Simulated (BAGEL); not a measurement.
**C3H4FS− (SMILES C/C=C(/F)[S-]) at HF/3-21G (density fitting with qzvpp-jkfit)**

What is the energy change on altering one bond length of C3H4FS− at HF/3-21G (density fitting with qzvpp-jkfit)? 

The calculation is run with BAGEL 1.2.2.

1 further run of the same task is left out (set aside as unsound or not needed).

### Step 1. The structure to begin with

C3H4FS−: 9 atoms, total charge -1, spin state singlet. As SMILES, `C/C=C(/F)[S-]`. The shape is that of a GFN2-xTB optimisation.

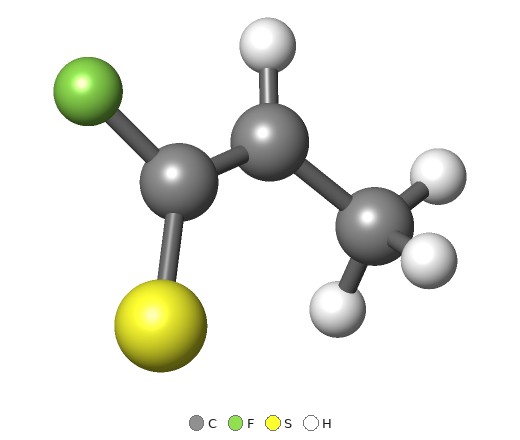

The structure, seen from a chosen angle (carbon grey, fluorine green, sulfur yellow, hydrogen white).

### Step 2. A single-point energy at HF/3-21G (density fitting with qzvpp-jkfit)

Input file job.json:

```json
{ "bagel": [

{
  "title": "molecule",
  "basis": "3-21g",
  "df_basis": "qzvpp-jkfit",
  "angstrom": "true",
  "geometry": [
    { "atom": "C", "xyz": [      -0.782350,      -0.836070,      -0.254870 ] },
    { "atom": "C", "xyz": [       0.246830,      -0.087470,       0.534620 ] },
    { "atom": "C", "xyz": [       0.823650,       1.032500,       0.070800 ] },
    { "atom": "F", "xyz": [       1.764370,       1.606980,       0.936420 ] },
    { "atom": "S", "xyz": [       0.565170,       1.822560,      -1.394050 ] },
    { "atom": "H", "xyz": [      -1.122580,      -1.718710,       0.287810 ] },
    { "atom": "H", "xyz": [      -0.377620,      -1.151570,      -1.219740 ] },
    { "atom": "H", "xyz": [      -1.645750,      -0.201140,      -0.469180 ] },
    { "atom": "H", "xyz": [       0.528290,      -0.467070,       1.508200 ] }
  ]
},

{ "title": "hf", "charge": -1 },

{ "title": "print", "file": "orbitals.molden", "orbitals": "true" }

]}
```

Command:

```console
$ BAGEL_NUM_THREADS=1 BAGEL job.json > job.out
```

The program printed:

```text
* using 1 threads per process

  ===============================================================
  ===============================================================

  *** Geometry ***

  { "atom" : "C", "xyz" : [     -1.478427,     -1.579943,     -0.481634 ] },
  { "atom" : "C", "xyz" : [      0.466441,     -0.165294,      1.010285 ] },
  { "atom" : "C", "xyz" : [      1.556473,      1.951142,      0.133793 ] },
  { "atom" : "F", "xyz" : [      3.334176,      3.036752,      1.769577 ] },
  { "atom" : "S", "xyz" : [      1.068017,      3.444139,     -2.634373 ] },
  { "atom" : "H", "xyz" : [     -2.121369,     -3.247891,      0.543882 ] },
  { "atom" : "H", "xyz" : [     -0.713598,     -2.176152,     -2.304975 ] },
  { "atom" : "H", "xyz" : [     -3.110017,     -0.380100,     -0.886622 ] },
  { "atom" : "H", "xyz" : [      0.998323,     -0.882634,      2.850085 ] },

  Number of auxiliary basis functions:      502

  Since a DF basis is specified, we compute 2- and 3-index integrals:
    o Being stored without compression. Storage requirement is 0.013 GB

  Number of basis functions:       57
  Number of electrons      :       47

    * METHOD: MOLECULE                             0.20

  *** RHF ***

  === Nuclear Repulsion ===
   207.3591636403

      * DIIS with orbital gradients will be used.

  === RHF iteration (3-21g) ===
      0       -609.63175432          0.01991304           0.05
      1       -609.73308013          0.00947195           0.04
      2       -609.75344150          0.00179545           0.04
      3       -609.75484162          0.00040828           0.04
      4       -609.75494364          0.00011572           0.04
      5       -609.75495608          0.00002814           0.04
      6       -609.75495669          0.00000980           0.04
      7       -609.75495675          0.00000263           0.04
      8       -609.75495676          0.00000103           0.04
      9       -609.75495676          0.00000038           0.04
     10       -609.75495676          0.00000012           0.04
     11       -609.75495676          0.00000005           0.05
     12       -609.75495676          0.00000001           0.04
     13       -609.75495676          0.00000000           0.04
    * SCF iteration converged.

    * Permanent dipole moment:
           (    0.432596,     1.290587,    -0.931012) a.u.

    * METHOD: HF                                   0.73

    * METHOD: PRINT                                0.01

  ===============================================================
```

It took 1.1 s on 1 thread of Arm Neoverse V1, shared host; peak memory 0.092 GiB.

### Step 3. The distorted shape, same level

Input file input.json:

```json
{ "bagel" : [

{
  "title" : "molecule",
  "basis" : "3-21g",
  "df_basis" : "qzvpp-jkfit",
  "angstrom" : "true",
  "geometry" : [
    { "atom" : "C", "xyz" : [      -0.824559,      -0.779144,      -0.400872 ] },
    { "atom" : "C", "xyz" : [       0.204621,      -0.030544,       0.388618 ] },
    { "atom" : "C", "xyz" : [       0.781441,       1.089426,      -0.075202 ] },
    { "atom" : "F", "xyz" : [       1.722161,       1.663906,       0.790418 ] },
    { "atom" : "S", "xyz" : [       0.522961,       1.879486,      -1.540052 ] },
    { "atom" : "H", "xyz" : [      -1.164789,      -1.661784,       0.141808 ] },
    { "atom" : "H", "xyz" : [      -0.419829,      -1.094644,      -1.365742 ] },
    { "atom" : "H", "xyz" : [      -1.687959,      -0.144214,      -0.615182 ] },
    { "atom" : "H", "xyz" : [       0.528290,      -0.467070,       1.508200 ] }
  ]
},

{
  "title" : "hf",
  "charge" : -1
},

{
  "title" : "print",
  "file" : "orbitals.molden",
  "orbitals" : "true"
}

]}
```

Command:

```console
$ BAGEL_NUM_THREADS=1 BAGEL input.json > input.out
```

The program printed:

```text
* using 1 threads per process

  ===============================================================
  ===============================================================

  *** Geometry ***

  { "atom" : "C", "xyz" : [     -1.558191,     -1.472369,     -0.757538 ] },
  { "atom" : "C", "xyz" : [      0.386678,     -0.057720,      0.734382 ] },
  { "atom" : "C", "xyz" : [      1.476709,      2.058717,     -0.142111 ] },
  { "atom" : "F", "xyz" : [      3.254413,      3.144327,      1.493674 ] },
  { "atom" : "S", "xyz" : [      0.988253,      3.551714,     -2.910276 ] },
  { "atom" : "H", "xyz" : [     -2.201132,     -3.140317,      0.267978 ] },
  { "atom" : "H", "xyz" : [     -0.793362,     -2.068577,     -2.580878 ] },
  { "atom" : "H", "xyz" : [     -3.189780,     -0.272525,     -1.162525 ] },
  { "atom" : "H", "xyz" : [      0.998323,     -0.882634,      2.850085 ] },

  Number of auxiliary basis functions:      502

  Since a DF basis is specified, we compute 2- and 3-index integrals:
    o Being stored without compression. Storage requirement is 0.013 GB

  Number of basis functions:       57
  Number of electrons      :       47

    * METHOD: MOLECULE                             0.20

  *** RHF ***

  === Nuclear Repulsion ===
   206.6431383225

      * DIIS with orbital gradients will be used.

  === RHF iteration (3-21g) ===
      0       -609.61692529          0.01970572           0.05
      1       -609.71878938          0.00924949           0.04
      2       -609.73846468          0.00185137           0.04
      3       -609.73994089          0.00042718           0.05
      4       -609.74005156          0.00012597           0.04
      5       -609.74006540          0.00002973           0.04
      6       -609.74006605          0.00001072           0.04
      7       -609.74006612          0.00000282           0.04
      8       -609.74006612          0.00000122           0.04
      9       -609.74006612          0.00000042           0.04
     10       -609.74006612          0.00000015           0.04
     11       -609.74006612          0.00000006           0.04
     12       -609.74006612          0.00000001           0.04
     13       -609.74006612          0.00000000           0.05
    * SCF iteration converged.

    * Permanent dipole moment:
           (    0.455882,     1.263561,    -0.856121) a.u.

    * METHOD: HF                                   0.75

    * METHOD: PRINT                                0.01

  ===============================================================
```

It took 1.1 s on 1 thread of Arm Neoverse V1, shared host; peak memory 0.092 GiB.

### Step 4. Results

At HF/3-21G (density fitting with qzvpp-jkfit):

```
                                                              quantity          value
                                             first shape: total energy  -609.75496 Eh
                                              first shape: HOMO energy       -2.19 eV
                                              first shape: LUMO energy       10.32 eV
    first shape: HOMO–LUMO gap (to an unbound level, set by the basis)       12.51 eV
                                         distorted shape: total energy  -609.74007 Eh
                                          distorted shape: HOMO energy       -2.25 eV
                                          distorted shape: LUMO energy       10.28 eV
distorted shape: HOMO–LUMO gap (to an unbound level, set by the basis)       12.53 eV
     energy change with the C2–H9 bond stretched from 1.082 to 1.245 Å       0.405 eV
```

What this shows: With the C2–H9 bond stretched from 1.082 to 1.245 Å the energy rises by 0.41 eV (9.3 kcal/mol). The first shape isn't relaxed at this level, so the change isn't measured from a minimum.
